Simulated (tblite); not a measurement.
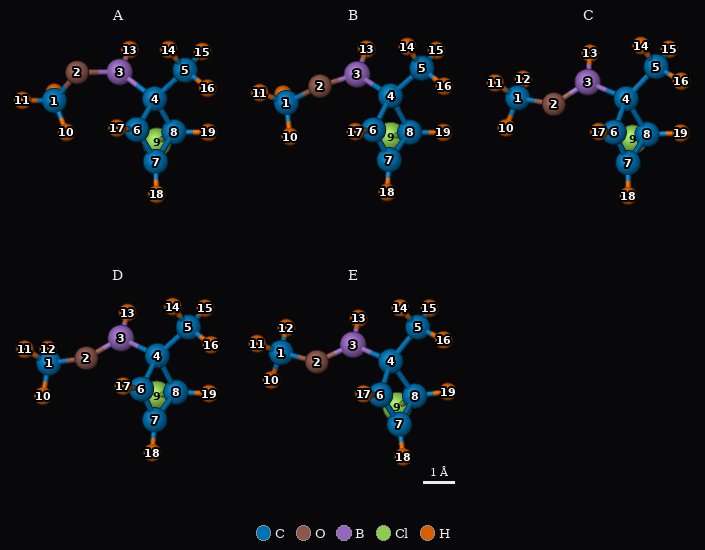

5 geometries from one relaxation of C6H10BClO, in shuffled order. A ball-and-stick model, seen at a tilt.

Theory: GFN2-xTB geometry optimisation, gas phase (tblite 0.8.0). 

> Order the frames from highest to lowest energy.

A, B, D, C, E. They are steps 0, 13, 24, 43, 108, at +33.8 kcal/mol, +14.1 kcal/mol, +5.35 kcal/mol, +1.10 kcal/mol relative to the last. The largest move after the best rigid fit is that of H10, 1.39 Å. Largest moves by element: H 1.39 Å, O 1.00 Å, C 0.43 Å, B 0.42 Å, Cl 0.27 Å. Among the contacts that change: O2–B3 1.458 → 1.321 Å, C4–C8 1.443 → 1.566 Å, C6–C7 1.397 → 1.330 Å, C1–H10 1.120 → 1.092 Å. Bond angles that change, for instance: C1–O2–B3 109.5° → 125.2°, B3–C4–C8 118.4° → 111.2°, C7–C8–H19 110.6° → 117.0°. Groups turn about O2–B3 by about 85°, C1–O2 by about 55°. Over 108 geometry steps the energy falls by 33.8 kcal/mol. The run took 0.83 s on 1 thread of Arm Neoverse V2 (shared host).
